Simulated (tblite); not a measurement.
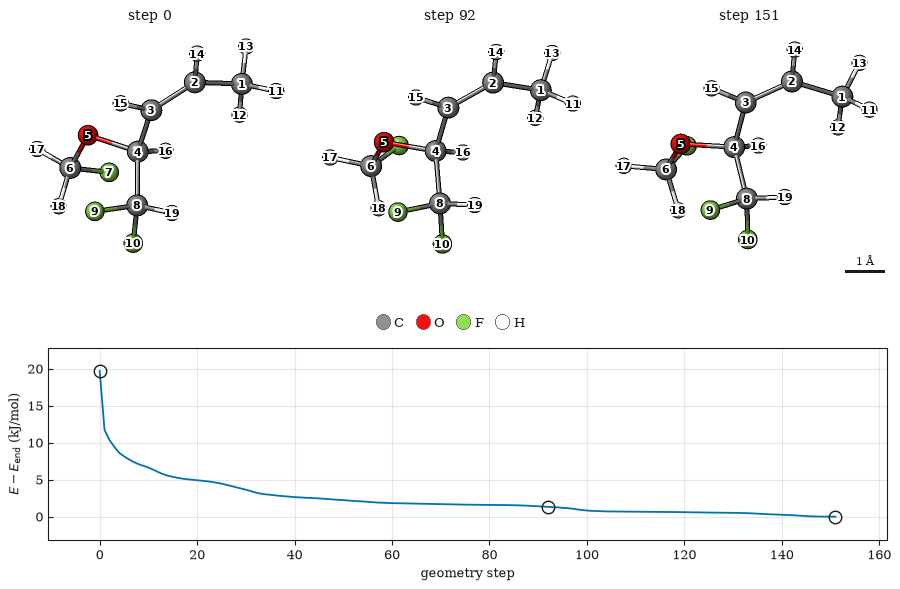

Frames of a relaxation of C6H9F3O, marked on the history of the run. Style: ball-and-stick. Shown from a free direction.

Level of theory: GFN2-xTB geometry optimisation, gas phase (tblite 0.8.0). 

**What happens along the run?**

Over 151 geometry steps the energy falls by 19.7 kJ/mol. The largest move after the best rigid fit is that of F7, 0.91 Å. By element the largest moves are F 0.91 Å, H 0.70 Å, C 0.38 Å, O 0.31 Å. Near-neighbour distances that change, for instance: O5–C6 1.426 → 1.369 Å, C4–O5 1.447 → 1.420 Å, C3–C4 1.529 → 1.505 Å, C2–H14 1.103 → 1.082 Å. Among the angles between lasting bonds that change: F7–C6–H18 110.4° → 105.8°, C4–O5–C6 112.5° → 116.4°, C3–C4–O5 104.3° → 107.3°. Among other motions, groups turn about C3–C4 by about 25°. The run took 1 s on 1 thread of Intel(R) Xeon(R) 6975P-C (shared host). From step 0 to 92: F7 moves most (0.76 Å), energy −18.4 kJ/mol. From step 92 to 151: H19 moves most (0.42 Å), energy −1.33 kJ/mol.

| step | E − E(0), kJ/mol |
| --- | --- |
| 0 | 0.00 |
| 1 | -7.96 |
| 2 | -9.32 |
| 3 | -10.25 |
| 4 | -11.04 |
| 5 | -11.53 |
| 6 | -11.95 |
| 7 | -12.30 |
| 8 | -12.59 |
| 9 | -12.82 |
| 10 | -13.05 |
| 17 | -14.55 |
| 25 | -15.23 |
| 32 | -16.43 |
| 40 | -17.04 |
| 47 | -17.33 |
| 55 | -17.69 |
| 62 | -17.89 |
| 69 | -18.00 |
| 77 | -18.07 |
| 84 | -18.13 |
| 92 | -18.36 |
| 99 | -18.79 |
| 106 | -19.00 |
| 114 | -19.04 |
| 121 | -19.11 |
| 129 | -19.17 |
| 136 | -19.34 |
| 144 | -19.57 |
| 151 | -19.69 |
